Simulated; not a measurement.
# A small benchmark: dipole moment

10 molecules with halogens; the dipole moment in D, computed less measured. Shapes, held fixed at every level: PBE0-D4/def2-TZVP. No vibrational averaging. Dipoles are compared by magnitude; molecules under 1 D, whose direction can flip, are left out. Programs: an electronic-structure code. Measured values: NIST CCCBDB.

Levels: A = PBE-D4/def2-TZVPP; B = r2SCAN-D4/def2-TZVPP; C = B3LYP-D4/def2-TZVPP; D = wB97M-V/def2-TZVPP.

```json
{"molecule": "SF2 (sulfur difluoride)", "measured": "1.05", "A": "-0.15", "B": "-0.12", "C": "+0.07", "D": "+0.10"}
{"molecule": "HOF (hypofluorous acid)", "measured": "2.23", "A": "-0.35", "B": "-0.30", "C": "-0.27", "D": "-0.27"}
{"molecule": "CH2Br2 (dibromomethane)", "measured": "1.43", "A": "0.00", "B": "+0.10", "C": "+0.06", "D": "+0.07"}
{"molecule": "CH3F (fluoromethane)", "measured": "1.85", "A": "-0.18", "B": "-0.12", "C": "-0.05", "D": "-0.07"}
{"molecule": "CHCl2F (dichlorofluoromethane)", "measured": "1.29", "A": "-0.13", "B": "-0.06", "C": "-0.04", "D": "-0.04"}
{"molecule": "CHF3 (trifluoromethane)", "measured": "1.65", "A": "-0.22", "B": "-0.15", "C": "-0.08", "D": "-0.09"}
{"molecule": "SCl2O2 (sulfuryl chloride)", "measured": "1.81", "A": "-0.18", "B": "-0.13", "C": "+0.05", "D": "+0.14"}
{"molecule": "C2H3F3 (SMILES CC(F)(F)F)", "measured": "2.32", "A": "-0.18", "B": "-0.09", "C": "-0.03", "D": "-0.04"}
{"molecule": "C2H5Br (bromoethane)", "measured": "2.03", "A": "+0.04", "B": "+0.18", "C": "+0.10", "D": "+0.10"}
{"molecule": "C3H5Cl (SMILES C/C=C/Cl)", "measured": "1.97", "A": "-0.16", "B": "-0.04", "C": "-0.10", "D": "-0.09"}
```

Sum up the errors.


```csv
level,kind,mean error,mean absolute error,worst case
PBE-D4/def2-TZVPP,GGA,-0.151,0.159,HOF
r2SCAN-D4/def2-TZVPP,meta-GGA,-0.073,0.129,HOF
B3LYP-D4/def2-TZVPP,global hybrid,-0.029,0.085,HOF
wB97M-V/def2-TZVPP,range-separated hybrid,-0.019,0.101,HOF
```

On this set B3LYP-D4/def2-TZVPP has the smallest mean absolute error and PBE-D4/def2-TZVPP the largest. PBE-D4/def2-TZVPP is too low in 8 of 10; r2SCAN-D4/def2-TZVPP is too low in 8 of 10. All levels miss HOF on one side, which points to its shape or to the tabulated value. The tabulated value of HOF is in doubt (older tables, estimates, or at odds with other calculations) and kept here. Over the 9 molecules whose values aren't doubted the mean absolute errors are A 0.138; B 0.110; C 0.064; D 0.082. The smallest two are near a tie. The largest two are near a tie. Relativity is left out for Br. The set is small.

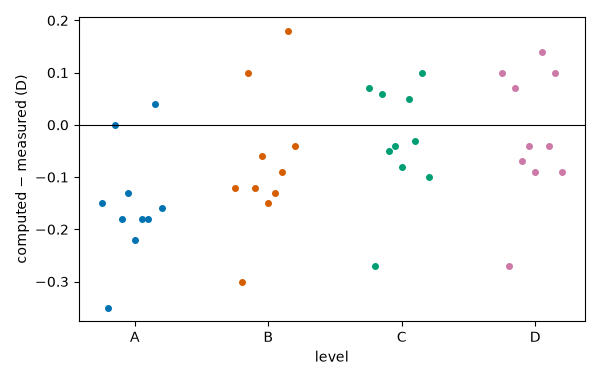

Errors of each level, one point a molecule.

Wall time of the runs with 3 to 9 atoms in the input: PBE-D4/def2-TZVPP single point (10 runs), 0.35 to 2.7 s each; B3LYP-D4/def2-TZVPP single point (10 runs), 0.41 to 4 s each; r2SCAN-D4/def2-TZVPP single point (10 runs), 0.71 to 5.5 s each; wB97M-V/def2-TZVPP single point (10 runs), 1 to 12 s each; PBE0-D4/def2-TZVP vibrational analysis (10 runs), 2.9 to 60 s each. They ran on 2 to 4 threads of various AMD EPYC, Arm Neoverse and Intel Xeon processors (where recorded). Each time covers all that its run computed. Some hosts were shared, and the program was a development build.
